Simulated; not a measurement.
# Black arsenene monolayer in a perpendicular field, part 3 of 3

Aim: how the black arsenene monolayer screens a field along its normal, and what the field does to its bands. A positive field points along +c.

Plane-wave DFT, PBE-D3(BJ), built-in PAW.

So far, gap along the path (eV): step 3 (atoms held, field 0) 0.395; step 5 (field -0.1 V/Å) 0.394; step 6 (field 0.2 V/Å) 0.392; step 7 (field -0.2 V/Å) 0.392; step 8 (field 0.35 V/Å) 0.386.

## Step 9: Response, atoms held

This step: plane-wave DFT, PBE-D3(BJ), built-in PAW; response to a field along the normal, atoms held.

The dipoles give the slope, and the difference of two potentials shows where the field is screened.

This step gave:

```yaml
equivalent_conductor_thickness_p_eps_0ae: 5.028 Å
distance_between_the_outer_atoms: 2.405 Å
```

The dipole of the cell by applied field:

```csv
applied field (V/Å),dipole of the cell (e·Å)
-0.200,-0.0928
-0.100,-0.0464
0.000,0
0.100,0.0464
0.200,0.0928
0.350,0.162
```

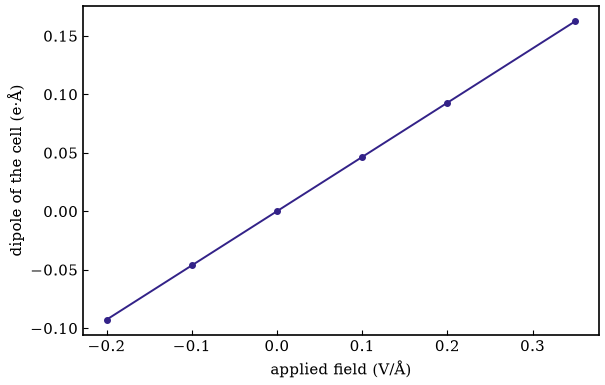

Dipole of the cell, plotted against applied field.

Local field over the applied field, running mean. From the potentials at -0.1 and 0.1 V/Å; running mean over 2.5 Å. Local field over applied field against z:

```csv
z (Å),local field over applied field
4.5,0.998
5.0,0.994
5.5,0.983
6.0,0.954
6.5,0.883
7.0,0.745
7.5,0.560
8.0,0.381
8.5,0.223
9.0,0.0928
9.5,0.0311
10.0,0.0349
10.5,0.0331
11.0,0.0365
11.5,0.114
12.0,0.252
12.5,0.413
13.0,0.597
13.5,0.777
14.0,0.901
14.5,0.962
15.0,0.986
15.5,0.995
16.0,0.998
```

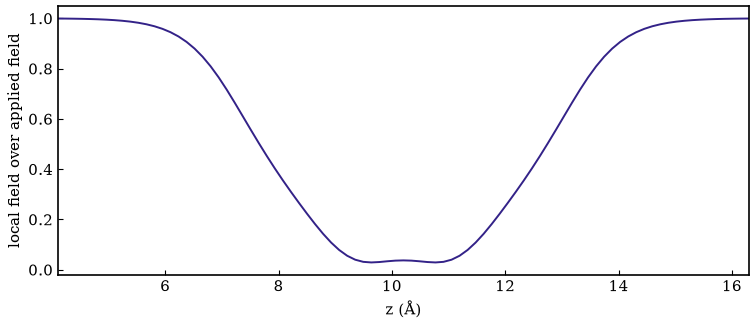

Local field over applied field, plotted against z.

Electrons, planar mean, per unit field. The induced electron density by z:

```csv
z (Å),induced electron density (e/Å³ per V/Å)
4.5,8.0e-6
5.0,2.5e-5
5.5,7.5e-5
6.0,2.2e-4
6.5,5.9e-4
7.0,0.00150
7.5,0.00316
8.0,0.00412
8.5,0.00113
9.0,-7.1e-4
9.5,6.3e-4
10.0,7.4e-4
10.5,-0.00103
11.0,-1.4e-4
11.5,6.1e-4
12.0,-0.00194
12.5,-0.00418
13.0,-0.00280
13.5,-0.00127
14.0,-4.9e-4
14.5,-1.8e-4
15.0,-6.1e-5
15.5,-2.0e-5
16.0,-6.4e-6
```

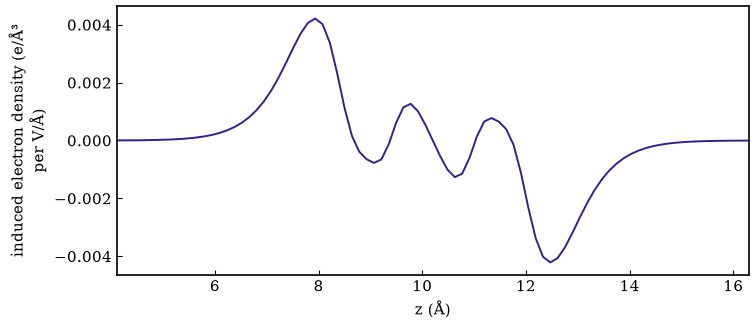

Induced electron density, plotted against z.

The smaller of the gaps on the path and on the k-mesh, counted as 0 under 0.03 eV. Gap against applied field:

```csv
applied field (V/Å),gap (eV)
-0.200,0.392
-0.100,0.394
0.000,0.395
0.100,0.394
0.200,0.392
0.350,0.386
```

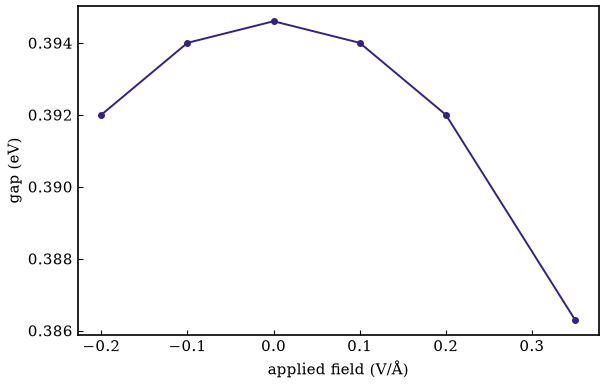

Gap against applied field.

By hand: between -0.1 and 0.1 V/Å the dipole changes by 0.09278 e·Å, a slope of 0.4639 e·Å²/V. A perfect conductor of thickness t has p = ε₀AEt, so t = 180.95 × 0.4639 / 16.693 = 5.03 Å (e/ε₀ = 180.95 V·Å, A in Å²).

The induced dipole is that of a conductor 5.03 Å thick.

## Step 10: Varying the input

This step: plane-wave DFT, PBE-D3(BJ), built-in PAW.

An input spoilt on purpose, to show how the run answers: it repeats the earlier run at 0.1 V/Å with efield.ramp_position from 0.97 to 0.475, and scf.max_iter set to 75.

Input file input.yaml:

```yaml
crystal:
  lattice:
    - [4.5155377861, 0.0, 0.0]
    - [0.0, 3.6968538025, 0.0]
    - [0.0, 0.0, 20.4045284577]
  atoms:
    - { symbol: As, position: [0.0629902471, 0.0, 0.4410797429] }
    - { symbol: As, position: [0.4370882189, 0.5, 0.4410785585] }
    - { symbol: As, position: [0.9370097529, 0.0, 0.5589202571] }
    - { symbol: As, position: [0.5629117811, 0.5, 0.5589214415] }
kpoints:
  mp_grid: { grid: [10, 12, 1] }
  band_path:
    path:
      - [0, 0, 0]
      - [0.5, 0, 0]
      - [0.5, 0.5, 0]
      - [0, 0, 0]
      - [0, 0.5, 0]
      - [0.5, 0.5, 0]
    npoints: 16
hamiltonian:
  xc: pbe
  dispersion: d3bj
scf:
  occupations: { method: fermi_dirac, width: 0.05 }
  convergence: { dr2_threshold: 1.0e-10 }
  max_iter: 75
efield:
  axis: 3
  dipole_correction: true
  ramp_position: 0.475
  ramp_width: 0.06
  amplitude: 0.1
output:
  write_potential: true
  write_density: true
  volumetric_format: npy
```

Run with:

```bash
$ dft run input.yaml --threads 2 --pin off --max-ram 3072MiB --backend cpu --events-out ev --progress --plain --runs-dir out
```

Numbers of over 12 decimals in the logs are rounded to 6 here.

What it wrote:

```text
[...]
Crystal: 4 atoms, lattice volume = 340.619 Å³
Basis set: ecut = 420 eV, 6655 PW (Γ)
Bands: 36, of which v1, the nominal top of the filled ones, is band 30 counted from 1 (29 counted from 0)
Symmetry: 2 space group operations
k-points: 42 of 120 (time reversal used)
[...]
SCF iter  13: F=-19423.584289 eV  HF=-19423.584289 eV  |F-HF|=3.13e-10  |Δ(HF+E_count)|=  7.28e-11  Δρ=1.07e-7  dr2=7.86e-11  ethr=1.00e-12  p=-0.628 e·Å  D=-3.34e-1 V/Å  ΔV_dip=6.81 eV  dr2_dipole=2.86e-10  V_vac-E_F(+/−)=-3.60/-4.70 eV  ⟨swp⟩=8.5  Hψ=3952  notcnv=0
WARN: efield: at this solve's end the planar-averaged density reaches 2.04e0 e/Å³ inside the ramp window [0.4260, 0.5840] (bound 1e-5 e/Å³); the window's nearer edge stands 0.00 Å from this solve's nearest atom along the axis. Its free energy, forces, stress, dipole, levels and responses can be off, and this figure does not tell by how much. The cell may have no vacuum along `efield.axis`. A short vacuum, a low `basis.ecutwfc` or `basis.ecutrho_ratio` and negative occupations (`scf.occupations.method`) can put density there. See the manual's quickstart, § The vacuum guard
SCF 1 converged in 13 iterations: F = -19423.584289 eV  dr2 = 7.86e-11
[...]
SCF converged after 13 iterations
Free energy (F): -19423.584289 eV
[...]
Internal energy: -19423.584171 eV  (E = F + TS)
E sigma→0 (E₀):  -19423.584230 eV
Entropy (-TS):   -0.000119 eV (-0.030 meV/atom)
Fermi energy:    -0.435760 eV
Dipole field:    D = -0.333510 V/Å  (p = -0.627791 e·Å, saw-weighted, corrected)
Work function:   not extracted (applied field tilts the vacuum); planar V_es + V_field profile in the machine report
[...]
Vacuum region:   at the solve's end the planar-averaged density reaches 2.04e0 e/Å³ inside the ramp window [0.4260, 0.5840] (bound 1e-5 e/Å³)
[...]
--- Band table (eV; the first three rows and the last of 42) ---
  k-point 0: bands = [... 26 lower, -3.9963, -2.4221, -1.9014, -0.7874, -0.0788, 0.8696, 2.2433, 2.3603, ... 2 higher]
  k-point 1: bands = [... 26 lower, -4.2039, -2.3742, -2.1151, -0.8479, -0.0133, 1.2921, 1.9611, 2.5507, ... 2 higher]
  k-point 2: bands = [... 26 lower, -4.5503, -2.4794, -2.2483, -1.0397, 0.1808, 1.1173, 1.9425, 3.0978, ... 2 higher]
  k-point 41: bands = [... 26 lower, -4.5167, -4.5163, -2.3320, -2.3310, 1.9305, 1.9316, 3.7676, 3.7678, ... 2 higher]
```

Run time: 66 s. Hardware: 2 threads of AMD EPYC 7R43, shared host; peak memory 0.83 GiB; 2.2 min of CPU time.

```csv
quantity,this run,earlier run,difference
dipole along the normal (e·Å),-0.6278,0.04639,-0.67
gap along the path (eV),0.3970,0.3940,0.0031
smallest direct gap along the path (eV),0.4726,0.5266,-0.054
```

What moves beyond 0.01 in its unit (for the dipole 0.5 % and 5e-5 e·Å): dipole along the normal (-0.674 e·Å) and smallest direct gap along the path (-0.054 eV).

With the ramp this near the atoms the program warns of density in it; these numbers are not the system's.

## Step 11: Varying the input

Another changed input: it repeats the earlier run at 0.1 V/Å with efield.dipole_correction from true to false.

input.yaml, as its differences from that of step 10:

```diff
@@ -27,7 +27,6 @@
   convergence: { dr2_threshold: 1.0e-10 }
-  max_iter: 75
 efield:
   axis: 3
-  dipole_correction: true
-  ramp_position: 0.475
+  dipole_correction: false
+  ramp_position: 0.97
   ramp_width: 0.06
```

What it wrote:

```text
[...]
Crystal: 4 atoms, lattice volume = 340.619 Å³
Basis set: ecut = 420 eV, 6655 PW (Γ)
Bands: 36, of which v1, the nominal top of the filled ones, is band 30 counted from 1 (29 counted from 0)
Symmetry: 2 space group operations
k-points: 42 of 120 (time reversal used)
[...]
SCF iter   1: F=—  HF=-19425.411444 eV  |F-HF|=—  |Δ(HF+E_count)|=         —  Δρ=1.91e-3  dr2=1.39e-1  ethr=1.77e-3  p=-0.000 e·Å  V_vac-E_F(+/−)=5.02/3.19 eV  ⟨swp⟩=7.0  Hψ=6360  notcnv=0
[...]
SCF iter  10: F=-19425.396955 eV  HF=-19425.396955 eV  |F-HF|=2.55e-11  |Δ(HF+E_count)|=  1.46e-11  Δρ=5.84e-8  dr2=1.56e-11  ethr=1.00e-12  p=0.062 e·Å  V_vac-E_F(+/−)=4.89/3.14 eV  ⟨swp⟩=8.2  Hψ=4942  notcnv=0
SCF 1 converged in 10 iterations: F = -19425.396955 eV  dr2 = 1.56e-11
[...]
SCF converged after 10 iterations
Free energy (F): -19425.396955 eV
[...]
Internal energy: -19425.396808 eV  (E = F + TS)
E sigma→0 (E₀):  -19425.396882 eV
Entropy (-TS):   -0.000147 eV (-0.037 meV/atom)
Fermi energy:    -0.338738 eV
Dipole field:    D = 0.032704 V/Å  (p = 0.061561 e·Å, saw-weighted)
Work function:   not extracted (applied field tilts the vacuum); planar V_es + V_field profile in the machine report
[...]
--- Band table (eV; the first three rows and the last of 42) ---
  k-point 0: bands = [... 26 lower, -3.7234, -2.5326, -2.0619, -0.8181, -0.1007, 1.3191, 1.8934, 2.5988, ... 2 higher]
  k-point 1: bands = [... 26 lower, -3.9303, -2.4851, -2.2773, -0.8796, -0.0350, 1.7807, 2.1763, 2.1923, ... 2 higher]
  k-point 2: bands = [... 26 lower, -4.3103, -2.6381, -2.3610, -1.0731, 0.1602, 1.3427, 2.3857, 2.8222, ... 2 higher]
  k-point 41: bands = [... 26 lower, -4.7900, -4.7894, -2.3600, -2.3590, 1.8871, 1.8882, 3.9991, 3.9995, ... 2 higher]
```

Elapsed: 59 s, on 2 threads; peak memory 0.87 GiB; 1.9 min of CPU time.

```csv
quantity,this run,earlier run,difference
dipole along the normal (e·Å),0.06156,0.04639,0.015
gap along the path (eV),0.3935,0.3940,-5.0e-4
smallest direct gap along the path (eV),0.5266,0.5266,-9.0e-6
```

With the dipole correction off, the periodic images add a field of their own to the typed one.

What moves beyond 0.01 in its unit (for the dipole 0.5 % and 5e-5 e·Å): dipole along the normal (+0.0152 e·Å).

These numbers are not those of the isolated slab.

## Step 12: Summary of results

| Property | Result |
| --- | --- |
| gap without field | 0.395 eV |
| ionisation energy, upper face | 4.20 eV |
| electron affinity, upper face | 3.81 eV |
| equivalent conductor thickness, atoms held | 5.03 Å |

In words: The induced dipole equals that of a perfect conductor 5.03 Å thick, while the outer atoms lie 2.40 Å apart; an out-of-plane ε follows only once a thickness t is chosen, by 1 − 1/ε = 5.03 Å / t. The gap stays within 0.01 eV of 0.39 eV over the fields run, up to 0.35 V/Å in size. Semilocal functionals give gaps that are too small, and excitons are not included. Spin-orbit coupling is left out.

[Logs are printed without paths, hosts, clocks, repeated set-up lines and the standing remarks that a program may print on its own settings, such as how far it seeks lower states.]

[Hosts, paths, dates, database ids (printed as entryN), source tags and the programs' standing remarks are cut or masked in the printed files.]

[Maps of the electrostatic potential energy from the program leave out the sawtooth potential of an applied field or a dipole correction, so their vacuum need not be flat; planar profiles and work functions include it.]
